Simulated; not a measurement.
# An O vacancy in rutile SnO2, 71 atoms, charge +2

Aim: the barrier for an atom's jump, from a relaxed start and a climbing-image band; single points by other levels frame it (PBEsol and HSE06).

Program: an electronic-structure code, PAW, plane waves. These are calculated values, not measurements.

## (1) The system as built

71 atoms (24 Sn, 47 O); a = 9.538 Å, b = 9.538 Å, c = 9.636 Å, α = 90.00°, β = 90.00°, γ = 90.00°. All atoms were shaken off their sites by about 0.02 Å along each axis; atoms next to an added one may be pushed further to make room. Defect site 1: (0.597, 0.403, 0.500).

Steps to follow: (2) PBEsol relaxation at the single k point (¼, ¼, ¼), on 1 × NVIDIA H100 80GB HBM3 with 4 threads of AMD EPYC 7R13; (3) HSE06 single point at the single k point (¼, ¼, ¼), on 1 × NVIDIA H100 80GB HBM3 with 4 threads of AMD EPYC 7R13; (4) PBEsol band at the single k point (¼, ¼, ¼), on 1 × NVIDIA H100 80GB HBM3 with 4 threads of AMD EPYC 7R13; (5) HSE06 single point at the single k point (¼, ¼, ¼), on 1 × NVIDIA H100 80GB HBM3 with 4 threads of AMD EPYC 7R13.

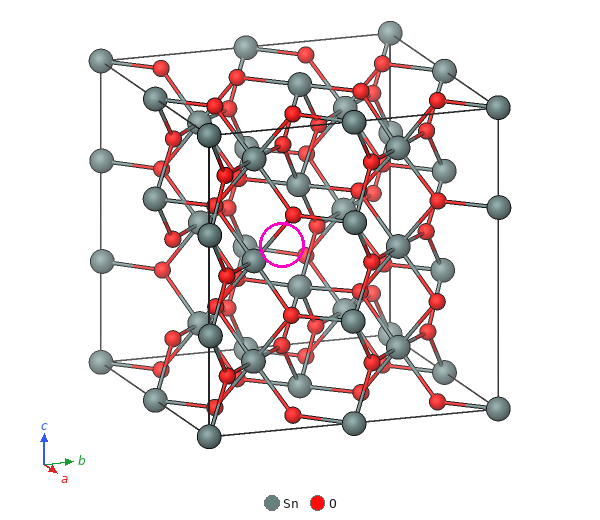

Start, viewed slightly off an axis; tin teal, oxygen red. Rings mark the defect. Atoms on faces are repeated.

## (2) Relaxation of the positions (PBEsol)

File in.yaml:

```yaml
crystal:
  lattice:
    - [9.538092, 0.000000, 0.000000]
    - [0.000000, 9.538092, 0.000000]
    - [0.000000, 0.000000, 9.636303]
  atoms:
    - { symbol: Sn, position: [0.999580, 0.000724, 0.000158] }
    - { symbol: Sn, position: [0.001491, 0.004355, 0.335026] }
    - { symbol: Sn, position: [0.998691, 0.003243, 0.668102] }
    - { symbol: Sn, position: [0.001839, 0.501219, 0.998287] }
    - { symbol: Sn, position: [0.997471, 0.499721, 0.336614] }
    - { symbol: Sn, position: [0.000689, 0.503790, 0.664826] }
    - { symbol: Sn, position: [0.499997, 0.001435, 0.997638] }
    - { symbol: Sn, position: [0.499010, 0.995402, 0.337029] }
    - { symbol: Sn, position: [0.498459, 0.000962, 0.665513] }
    - { symbol: Sn, position: [0.498754, 0.501826, 0.999068] }
    - { symbol: Sn, position: [0.501296, 0.500571, 0.328527] }
    - { symbol: Sn, position: [0.500284, 0.496839, 0.667226] }
    - { symbol: Sn, position: [0.250646, 0.247789, 0.168163] }
    - { symbol: Sn, position: [0.250101, 0.250309, 0.501933] }
    - { symbol: Sn, position: [0.251585, 0.246593, 0.835177] }
    - { symbol: Sn, position: [0.251456, 0.749938, 0.165230] }
    - { symbol: Sn, position: [0.246454, 0.747622, 0.497416] }
    - { symbol: Sn, position: [0.248854, 0.752365, 0.835949] }
    - { symbol: Sn, position: [0.749397, 0.247435, 0.165988] }
    - { symbol: Sn, position: [0.749577, 0.249342, 0.499109] }
    - { symbol: Sn, position: [0.746914, 0.250643, 0.836574] }
    - { symbol: Sn, position: [0.750725, 0.747872, 0.166777] }
    - { symbol: Sn, position: [0.748329, 0.748675, 0.500610] }
    - { symbol: Sn, position: [0.748570, 0.747836, 0.827807] }
    - { symbol: O, position: [0.150658, 0.151946, 0.998860] }
    - { symbol: O, position: [0.156567, 0.153913, 0.330800] }
    - { symbol: O, position: [0.152929, 0.152718, 0.665242] }
    - { symbol: O, position: [0.151435, 0.652103, 0.997524] }
    - { symbol: O, position: [0.155660, 0.650410, 0.332913] }
    - { symbol: O, position: [0.155890, 0.653025, 0.670247] }
    - { symbol: O, position: [0.654395, 0.149407, 0.998523] }
    - { symbol: O, position: [0.654151, 0.152566, 0.332383] }
    - { symbol: O, position: [0.653788, 0.149887, 0.667442] }
    - { symbol: O, position: [0.651227, 0.655919, 0.000164] }
    - { symbol: O, position: [0.649424, 0.653915, 0.334845] }
    - { symbol: O, position: [0.651240, 0.648759, 0.670157] }
    - { symbol: O, position: [0.344339, 0.342698, 0.999325] }
    - { symbol: O, position: [0.346839, 0.342633, 0.333220] }
    - { symbol: O, position: [0.345715, 0.347740, 0.663756] }
    - { symbol: O, position: [0.345348, 0.844746, 0.998596] }
    - { symbol: O, position: [0.345591, 0.850095, 0.333308] }
    - { symbol: O, position: [0.350548, 0.843227, 0.667186] }
    - { symbol: O, position: [0.846102, 0.347754, 0.001862] }
    - { symbol: O, position: [0.844293, 0.343457, 0.333384] }
    - { symbol: O, position: [0.845523, 0.349688, 0.665800] }
    - { symbol: O, position: [0.847380, 0.847395, 0.000410] }
    - { symbol: O, position: [0.847074, 0.846312, 0.332656] }
    - { symbol: O, position: [0.844201, 0.850478, 0.666299] }
    - { symbol: O, position: [0.095130, 0.403586, 0.166837] }
    - { symbol: O, position: [0.098326, 0.402904, 0.499164] }
    - { symbol: O, position: [0.096884, 0.406039, 0.828452] }
    - { symbol: O, position: [0.097770, 0.902593, 0.169193] }
    - { symbol: O, position: [0.097008, 0.905728, 0.501148] }
    - { symbol: O, position: [0.096664, 0.904150, 0.833468] }
    - { symbol: O, position: [0.595656, 0.402919, 0.166281] }
    - { symbol: O, position: [0.596544, 0.406268, 0.833089] }
    - { symbol: O, position: [0.599227, 0.906696, 0.165932] }
    - { symbol: O, position: [0.597459, 0.901709, 0.498429] }
    - { symbol: O, position: [0.595474, 0.903888, 0.831918] }
    - { symbol: O, position: [0.401625, 0.098913, 0.168692] }
    - { symbol: O, position: [0.404133, 0.097629, 0.499671] }
    - { symbol: O, position: [0.403495, 0.100091, 0.832302] }
    - { symbol: O, position: [0.399613, 0.593843, 0.165262] }
    - { symbol: O, position: [0.401737, 0.597736, 0.497522] }
    - { symbol: O, position: [0.403979, 0.602139, 0.833542] }
    - { symbol: O, position: [0.902612, 0.099660, 0.168573] }
    - { symbol: O, position: [0.905247, 0.096928, 0.501917] }
    - { symbol: O, position: [0.901199, 0.092598, 0.834798] }
    - { symbol: O, position: [0.906371, 0.599198, 0.167649] }
    - { symbol: O, position: [0.904456, 0.598697, 0.501508] }
    - { symbol: O, position: [0.902998, 0.598185, 0.833040] }
  symmetry: { detect: false }
kpoints:
  mp_grid: { grid: [1, 1, 1], shift: [0.25, 0.25, 0.25] }
hamiltonian:
  xc: pbesol
total_charge: 2
scf:
  occupations: { method: fermi_dirac, width: 0.01 }
relax:
  f_tol: 0.03
  max_steps: 80
  escape_saddle: false
  adjacent_minimum: "off"
output:
  forces: true
  eigenvalues: true
  populations: true
  charged_corrections: { epsilon: 12 }
  write_density: true
  write_potential: true
  elf: true
  volumetric_format: npy
```

Run with:

```console
$ dft run in.yaml --threads 4 --pin off --max-ram 61750MiB --runs-dir r --events-out ev --progress --plain --backend cuda --devices 0, --max-vram 37GiB
```

Log:

```text
Pseudopotentials: kind: paw
Functional definition: PBEsol
  exchange = pbesol_x
  correlation = pbesol_c
Crystal: 71 atoms, lattice volume = 876.665 Å³
Basis set: ecut = 420 eV, 17113 PW (Γ), exchange–correlation on 128×128×144 points (8 copies of the dense FFT grid, shifted against one another)
Bands: 379, of which v1, the nominal top of the filled ones, is band 308 counted from 1 (307 counted from 0)
Symmetry: 1 space group operations
k-points: 1
Non-local potential: Sn, projectors of the file, l = 0: 2, l = 1: 2, l = 2: 2, l = 3: 2
Non-local potential: O, projectors of the file, l = 0: 2, l = 1: 2, l = 2: 1
PAW form: soft (Blöchl's): semilocal exchange-correlation on the pseudo side does not see the compensation charge
PAW frozen core: Sn, regenerated for the run's functional, and the local potential with it (the file was generated under x = pbe(κ = 0.804, μ = 0.2195149727645171), c = pbe(β = 0.06672455060314922))
PAW frozen core: O, regenerated for the run's functional, and the local potential with it (the file was generated under x = pbe(κ = 0.804, μ = 0.2195149727645171), c = pbe(β = 0.06672455060314922))
PAW one-centre angular grid: Sn, 590 points (default); XC on 64 Gauss nodes
PAW one-centre angular grid: O, 110 points (default); XC on 64 Gauss nodes
Initial density: superposition of atomic densities (neutral atoms scaled as one to the charged cell's electrons: chi_scale 0, normalization atom), corrected by the library's trained network
Initial wavefunctions: pseudopotential atomic-orbital guess
Functional: x = pbesol(κ = 0.804, μ = 0.12345679012345678), c = pbesol(β = 0.046)
SCF iter   1: F=—  HF=-169174.200580 eV  |F-HF|=—  |Δ(HF+E_count)|=         —  Δρ=1.47e-2  dr2=3.49e0  ethr=1.77e-3  ⟨swp⟩=5.0  Hψ=1389  notcnv=0  defer=55
preconditioner: auto → Resta (q_TF=auto, 2.572 Å⁻¹)  ε∞=3.6  [insulator: Δε(μ)=1.049 eV  Ē_g=19.295 eV  σ=0.010 eV  W_gap=1.00  n_scr=250 (ndim 8)  ℏωp=31.1 eV  f_vac=0.029  D(μ)=0.00/eV (n_scr^D=0)  ε∞_Penn≈3.6]
SCF iter   2: F=—  HF=-169173.336301 eV  |F-HF|=—  |Δ(HF+E_count)|=   8.64e-1  Δρ=5.21e-3  dr2=5.12e-1  ethr=5.66e-4  ⟨swp⟩=3.0  Hψ=501  notcnv=0  defer=67
SCF iter   3: F=—  HF=-169173.211163 eV  |F-HF|=—  |Δ(HF+E_count)|=   1.25e-1  Δρ=2.69e-3  dr2=8.75e-2  ethr=8.31e-5  ⟨swp⟩=3.0  Hψ=627  notcnv=0  defer=67
SCF iter   4: F=—  HF=-169173.190997 eV  |F-HF|=—  |Δ(HF+E_count)|=   2.02e-2  Δρ=1.39e-3  dr2=1.74e-2  ethr=1.42e-5  ⟨swp⟩=3.0  Hψ=627  notcnv=0  defer=67
SCF iter   5: F=—  HF=-169173.188331 eV  |F-HF|=—  |Δ(HF+E_count)|=   2.67e-3  Δρ=8.26e-4  dr2=6.21e-3  ethr=2.83e-6  ⟨swp⟩=2.0  Hψ=569  notcnv=0  defer=67
SCF iter   6: F=—  HF=-169173.187489 eV  |F-HF|=—  |Δ(HF+E_count)|=   8.42e-4  Δρ=2.18e-4  dr2=3.72e-4  ethr=1.01e-6  ⟨swp⟩=2.0  Hψ=502  notcnv=0  defer=67
SCF iter   7: F=—  HF=-169173.187564 eV  |F-HF|=—  |Δ(HF+E_count)|=   7.48e-5  Δρ=1.31e-4  dr2=1.32e-4  ethr=6.04e-8  ⟨swp⟩=2.0  Hψ=619  notcnv=0  defer=67
SCF iter   8: F=-169173.187577 eV  HF=-169173.187576 eV  |F-HF|=1.31e-6  |Δ(HF+E_count)|=   1.19e-5  Δρ=3.57e-5  dr2=9.72e-6  ethr=3.65e-9  ⟨swp⟩=23.0  Hψ=5132  notcnv=0
SCF 1 converged in 8 iterations: F = -169173.187577 eV  dr2 = 9.72e-6
relax step   1: F+E_penalty+E_count = -169173.18757694 eV  Δ(F+E_penalty+E_count) = +0.000e0 eV  max|allowed force component| = 2.166e0 eV/Å  Δτ_max = 0.0000 Å  (8 SCF iters, dr2 threshold 2.25e-5 eV, accepted)
[... 12 lines left out ...]
relax step   2: F+E_penalty+E_count = -169175.03331777 eV  Δ(F+E_penalty+E_count) = -1.846e0 eV  max|allowed force component| = 7.383e-1 eV/Å  Δτ_max = 0.1957 Å  (7 SCF iters, dr2 threshold 1.00e-4 eV, accepted)
[... 5 lines left out ...]
relax step   3: F+E_penalty+E_count = -169175.32396912 eV  Δ(F+E_penalty+E_count) = -2.907e-1 eV  max|allowed force component| = 2.158e-1 eV/Å  Δτ_max = 0.0780 Å  (7 SCF iters, dr2 threshold 3.41e-5 eV, accepted)
[... 8 lines left out ...]
relax step   4: F+E_penalty+E_count = -169175.33703573 eV  Δ(F+E_penalty+E_count) = -1.307e-2 eV  max|allowed force component| = 4.319e-2 eV/Å  Δτ_max = 0.0161 Å  (6 SCF iters, dr2 threshold 3.98e-6 eV, accepted)
[... 8 lines left out ...]
relax step   5: F+E_penalty+E_count = -169175.33723697 eV  Δ(F+E_penalty+E_count) = -2.012e-4 eV  max|allowed force component| = 5.270e-3 eV/Å  Δτ_max = 0.0030 Å  (6 SCF iters, accepted)
SCF converged after 6 iterations
Free energy (F): -169175.337237 eV
Harris-Foulkes:  -169175.337237 eV  (|F-HF|=1.31e-8)
Internal energy: -169175.337237 eV  (E = F + TS)
E sigma→0 (E₀):  -169175.337237 eV
Fermi energy:    9.729427 eV
--- Per-component energies (eV) ---
  E_band       = -1714.425763
  E_kinetic    = 12745.043235
  E_local      = -35193.854821  (includes V_loc(G=0)·N_el)
  E_nonlocal   = 1615.510945
  E_hartree    = 18177.025950
  E_xc         = -12430.059956
  E_vxc        = -6618.971516  (∫ρ·V_xc dr)
  E_paw        = -104999.469386  (= ΣΔE_a)
  E_vpaw       = -10616.322896  (= ΣTr[D̂ρ^β])
  E_aug_tail   = 0.115822  (compensation charges beyond the density's cutoff)
  E_ewald      = -49098.143712
  E_core_change = 8.494686  (= ΣΔE_core)
  E_smearing   = -0.000000  (= −TS)
  E_closure    = -0.000000  (closes the sum)
  E_deformation_potential = 34.750676  (in the stress; not in F)
  Σ components = -169175.337237   (vs F -169175.337237, Δ=0.00e0)
--- Forces (eV/Å), atoms counted from 1 ---
  atom   1  Sn    -0.00035064    -0.00024929    -0.00021111
  atom   2  Sn    -0.00095427     0.00066510     0.00048975
[... 8 atoms left out ...]
  atom  11  Sn     0.00164204    -0.00093632    -0.00449082
  atom  12  Sn     0.00182728    -0.00083394     0.00527041
  atom  13  Sn     0.00246384     0.00001253    -0.00099903
[... 2 atoms left out ...]
  atom  16  Sn     0.00120002     0.00098756    -0.00257080
  atom  17  Sn    -0.00036899     0.00245781     0.00042994
  atom  18  Sn     0.00130816     0.00090114     0.00229515
[... 1 atom left out ...]
  atom  20  Sn    -0.00198445    -0.00048600     0.00013696
[... 1 atom left out ...]
  atom  22  Sn    -0.00177859    -0.00089085    -0.00161927
[... 12 atoms left out ...]
  atom  35  O     -0.00107475    -0.00047485     0.00050653
  atom  36  O     -0.00086438    -0.00013005    -0.00040957
[... 2 atoms left out ...]
  atom  39  O      0.00028526     0.00074806    -0.00021930
[... 4 atoms left out ...]
  atom  44  O      0.00137310     0.00089363    -0.00021666
  atom  45  O      0.00113890     0.00061880     0.00013342
[... 18 atoms left out ...]
  atom  64  O      0.00091319    -0.00094905    -0.00014685
[... 2 atoms left out ...]
  atom  67  O      0.00225235    -0.00228556    -0.00012396
[... 4 atoms left out ...]
  max |Σ_I F_I| component: 6.12e-5 eV/Å
--- Charged-cell corrections in eV (Makov–Payne, q = +2.000 e, ε = 12.000) ---
  F (periodic)     = -169175.337237  (uncorrected; the corrections below are reported, never added to it)
  E_corr1          = +0.711452  (monopole, q²α_M/2εL)
  F Makov-Payne    = -169174.625785  (F + E_corr1; no measured alignment; for a localised charge, not one spread in a band: unchecked)
--- Band table (eV) ---
  k-point 0: bands = [... 296 lower levels ..., "8.2201", "8.2397", "8.2727", "8.2830", "8.2886", "8.3460", "8.3666", "8.4489", "8.4933", "8.5090", "8.5171", "8.8106", "10.6482", "11.7893", "12.1773", "12.4342", "13.0065", "13.0839", "13.2255", "13.3393", "13.6431", "13.6815", "13.7955", "13.9115", ... 59 higher levels ...]
--- Relaxed structure (5 steps of the walk, 5 accepted, 0 SCFs on fresh bases) ---
  F+E_penalty+E_count = -169175.33723697 eV   max|allowed force component| = 5.270e-3 eV/Å
  atoms:
    - { symbol: Sn, position: [0.9943149022477231, 0.005454778033581696, -0.00011084887949946194] }
    - { symbol: Sn, position: [0.004303658017814884, -0.004559134439146523, 0.33125543021616777] }
[... 8 atoms left out ...]
    - { symbol: Sn, position: [0.4866412250249746, 0.5130543488177319, 0.31878628336785897] }
    - { symbol: Sn, position: [0.4867097923936749, 0.5131287698013424, 0.6809879107288217] }
[... 7 atoms left out ...]
    - { symbol: Sn, position: [0.7666112671723291, 0.23317776178750174, 0.49988870367601] }
[... 14 atoms left out ...]
    - { symbol: O, position: [0.6532080625922236, 0.6457702619387566, 0.3358643207316329] }
    - { symbol: O, position: [0.6532032429669625, 0.6458867689519597, 0.6639332636694845] }
[... 2 atoms left out ...]
    - { symbol: O, position: [0.3539596876393779, 0.3465961775254345, 0.6639079506343522] }
[... 4 atoms left out ...]
    - { symbol: O, position: [0.8375304576363467, 0.35289247181274536, 0.3391253880348383] }
    - { symbol: O, position: [0.8376627849860214, 0.352832836089969, 0.6606575127828694] }
[... 18 atoms left out ...]
    - { symbol: O, position: [0.4123020284344411, 0.5874922529960332, 0.49988648835010296] }
[... 7 atoms left out; the next input holds them all, rounded ...]
--- Löwdin populations: 71 sites ---
  site symbol       q [e]
     0     Sn     12.2752
     1     Sn     12.2710
[... 8 atoms left out ...]
    10     Sn     12.2984
    11     Sn     12.2984
[... 7 atoms left out ...]
    19     Sn     12.3079
[... 14 atoms left out ...]
    34      O      6.7622
    35      O      6.7622
[... 2 atoms left out ...]
    38      O      6.7622
[... 4 atoms left out ...]
    43      O      6.7566
    44      O      6.7568
[... 18 atoms left out ...]
    63      O      6.7410
[... 7 atoms left out ...]
  spilling = 0.005066 (of n_electrons = 616.000000)
```

Run time: 21 s. Hardware: 1 × NVIDIA H100 80GB HBM3 with 4 threads of AMD EPYC 7R13, shared host; peak host memory 1.4 GiB.

Step by step:

```tsv
accepted step	energy change (eV)	largest force component (eV/Å)	SCF cycles
1	0.000	2.166	8
2	-1.846	0.738	7
3	-2.136	0.216	7
4	-2.149	0.043	6
5	-2.150	0.005	6
```

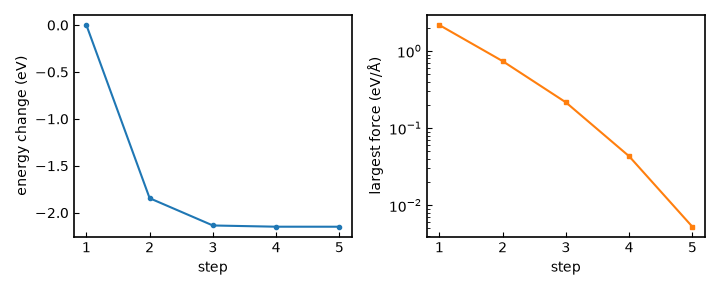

Energy and largest force component along the relaxation.

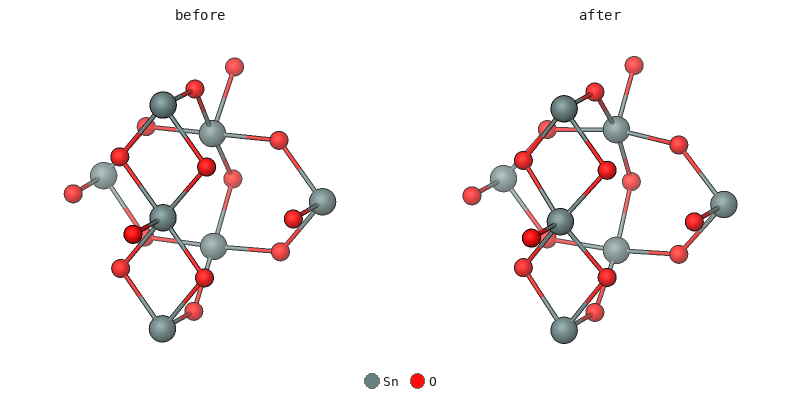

Close-up of the defect before (left) and after (right) the relaxation.

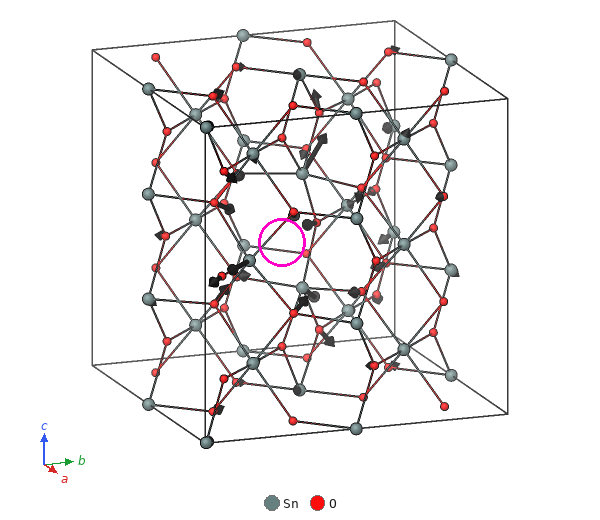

The relaxed cell; black arrows show the larger shifts of the atoms, drawn 7 times longer.

The shell about the vacant site (Å):

```tsv
atom	before (Å)	after (Å)	own shift (Å)
Sn12	2.060	2.290	0.242
Sn20	2.067	2.291	0.224
Sn11	2.104	2.292	0.206
O64	2.629	2.488	0.142
O45	2.905	2.811	0.095
O44	2.911	2.811	0.124
O33	2.955	2.812	0.149
O32	2.936	2.814	0.131
```

Top filled level 8.811 eV, lowest empty level 10.648 eV: 1.84 eV apart at the single k point (¼, ¼, ¼). This point lies off Γ, so the spacing can exceed the gap by much.

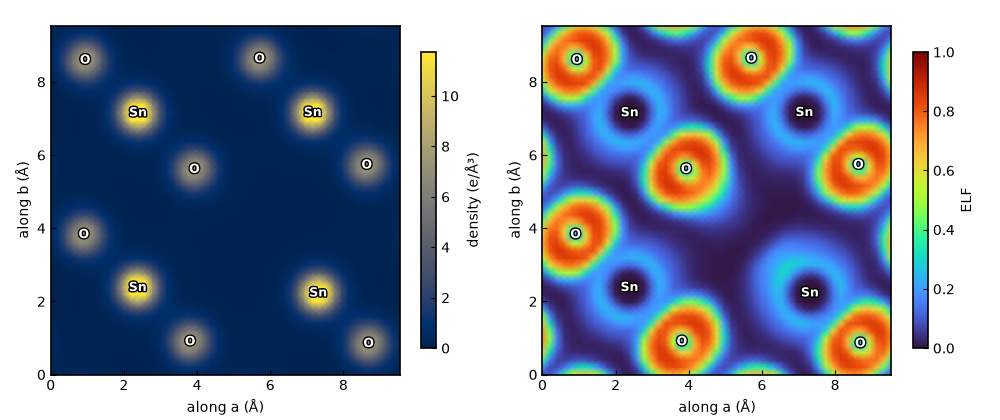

Density (left) and ELF (right) in a lattice plane of the grid's cell (edges 9.54 and 9.54 Å, at 0.500 of the third edge), which holds Sn and O. Only atoms in the plane are labelled; the density scale stops at 11.74 e/Å³. Both are smooth fields of the valence electrons: close to the nuclei they are not physical.

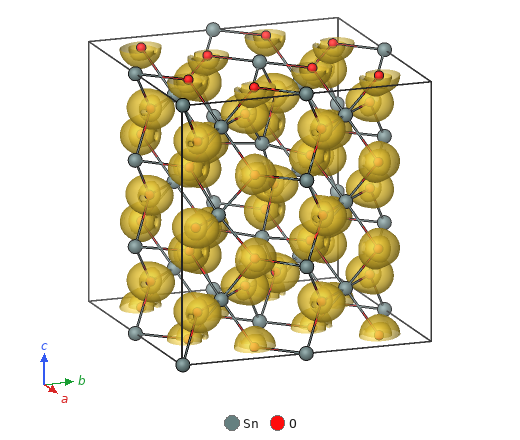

Surface of ELF = 0.77, drawn in one cell.

Outside the cores ELF peaks at 0.87 beside O, off the lines to its neighbours, 0.6 Å from O; 0.83 in the shell around O, 0.6 Å from O.

(Continued in part 2 of 4.)
